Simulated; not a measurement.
# CH3K (SMILES [CH3][K]) at B2GP-PLYP-D4/x2c-TZVPPall (sfX2C, damping of pbe)

What is the energy change on altering one bond length of CH3K at B2GP-PLYP-D4/x2c-TZVPPall (sfX2C, damping of pbe)? 

The results are computed with an electronic-structure code.

**1. Starting point**

CH3K: 5 atoms, total charge 0, spin state singlet. As SMILES, `[CH3][K]`. Geometry: relaxed at PBE0-D4/def2-TZVP.

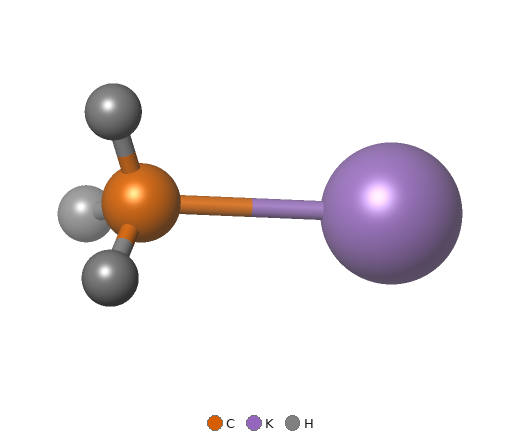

Viewed from a chosen angle; carbon orange, potassium purple, hydrogen grey.

**2. The energy at B2GP-PLYP-D4/x2c-TZVPPall (sfX2C, damping of pbe)**

in.yaml

```yaml
basis:
  gaussian: {orbitals: x2c-TZVPPall}
crystal:
  periodic: [false, false, false]
  atoms:
    - {symbol: C, position_ang: [-0.241700, 0.077100, -0.123300]}
    - {symbol: K, position_ang: [2.067700, -0.765900, 0.932700]}
    - {symbol: H, position_ang: [-1.091400, -0.130700, 0.540300]}
    - {symbol: H, position_ang: [-0.452400, -0.413600, -1.082700]}
    - {symbol: H, position_ang: [-0.232300, 1.159400, -0.308300]}
hamiltonian: {xc: {name: B2GP-PLYP}, dispersion: {method: d4, functional: pbe}, pseudopotentials: {relativity: scalar}}
correlation: {frozen_orbitals: {C: 1, H: 0, K: 5}}
```

Launch:

```
$ dft run in.yaml --threads 1 --pin off --max-ram 2610MiB --events-out events.jsonl --progress --plain --runs-dir runs
```

Output:

```text
Warning: RAYON_NUM_THREADS=1 ignored (pool sized by the plan → 1); use --threads N
Functional definition: B2GP-PLYP
  name "B2GP-PLYP"
  parameter a = 0.65
  parameter c = 0.36
  exchange = (1 - a)*b88_x + a*exact_x
  correlation = (1 - c)*lyp_c + c*(mp2_os + mp2_ss)
736 factors; integrals over basis functions are off by at most 9.3e-4 eV
mean field evaluation 1: about -17456.5172 eV, gradient 4.6e1 eV
mean field evaluation 2: about -17456.5186 eV, gradient 4.6e1 eV
mean field evaluation 4: about -17461.4767 eV, gradient 1.4e1 eV
mean field evaluation 8: about -17462.0879 eV, gradient 5.0e-1 eV
mean field evaluation 16: about -17462.0892 eV, gradient 7.0e-5 eV
mean field -17462.08920227 eV, -641.7199419541 hartree, gradient 7.3e-7 eV, S^2 0.000000; 0 other end points of the search recorded, 0 dependent functions left out
6 core orbitals not correlated: weight in the atoms' cores, before any rotation towards them, 1.000 or more for the frozen orbitals, at most 0.000 for the correlated occupied ones
reference -17462.08930859 eV, -641.7199458614 hartree; 8, 8 occupied and 92, 92 virtual orbitals, 736 factors
second order -11.43916889 eV of doubles, -0.00000000 eV of singles
Total energy: -17466.25925220 eV, -641.8731884626 hartree
Relativity: scalar
```

It took 6 s on 1 thread of Arm Neoverse N1, shared host; peak memory 0.18 GiB.

**3. The distorted shape, same level**

in.yaml

```yaml
basis:
  gaussian: {orbitals: x2c-TZVPPall}
crystal:
  periodic: [false, false, false]
  atoms:
    - {symbol: C, position_ang: [-0.255800, -1.546356, 0.154201]}
    - {symbol: K, position_ang: [2.053600, -2.389356, 1.210201]}
    - {symbol: H, position_ang: [-1.105500, -1.754156, 0.817801]}
    - {symbol: H, position_ang: [-0.466500, -2.037056, -0.805199]}
    - {symbol: H, position_ang: [-0.232300, 1.159400, -0.308300]}
hamiltonian: {xc: {name: B2GP-PLYP}, dispersion: {method: d4, functional: pbe}, pseudopotentials: {relativity: scalar}}
correlation: {frozen_orbitals: {C: 1, H: 0, K: 5}}
```

Launch:

```
$ dft run in.yaml --threads 1 --pin off --max-ram 2610MiB --events-out events.jsonl --progress --plain --runs-dir runs
```

Output, shortened:

```text
Warning: RAYON_NUM_THREADS=1 ignored (pool sized by the plan → 1); use --threads N
[... 2 set-up lines as earlier in the session ...]
[...]
728 factors; integrals over basis functions are off by at most 1.1e-3 eV
[...]
mean field -17457.04155658 eV, -641.5344443966 hartree, gradient 7.2e-6 eV, S^2 0.000000; 1 other end points of the search recorded, 0 dependent functions left out; unrestricted orbitals would lower it
6 core orbitals not correlated: weight in the atoms' cores, before any rotation towards them, 1.000 or more for the frozen orbitals, at most 0.000 for the correlated occupied ones
reference -17457.04173636 eV, -641.5344510035 hartree; 8, 8 occupied and 92, 92 virtual orbitals, 728 factors
second order -11.56031710 eV of doubles, -0.00000000 eV of singles
Total energy: -17461.26344940 eV, -641.6895960962 hartree
Relativity: scalar
```

Run time: 7.5 s. Hardware: 1 thread of Arm Neoverse N1, shared host; peak memory 0.18 GiB.

**4. Results**

Level: B2GP-PLYP-D4/x2c-TZVPPall (sfX2C, damping of pbe), 6 core orbitals frozen.

| quantity | value |
| --- | --- |
| first shape: total energy | -641.87319 Eh |
| first shape: dispersion energy | -5.00 kJ/mol |
| distorted shape: total energy | -641.68960 Eh |
| distorted shape: dispersion energy | -5.79 kJ/mol |
| energy change with the C1–H5 bond stretched from 1.098 to 2.745 Å | 4.996 eV |

**Reading.** One bond (distorted shape) is far stretched, which a spin-restricted single reference describes badly; perturbation theory on it can break down and give far too much correlation. With the C1–H5 bond stretched from 1.098 to 2.745 Å the energy rises by 5.00 eV (115 kcal/mol). The first shape isn't relaxed at this level, so the change isn't measured from a minimum. A restricted reference can't describe the breaking bond well at this length. The restricted solution (distorted shape) is unstable to spin breaking: an unrestricted one lies lower.
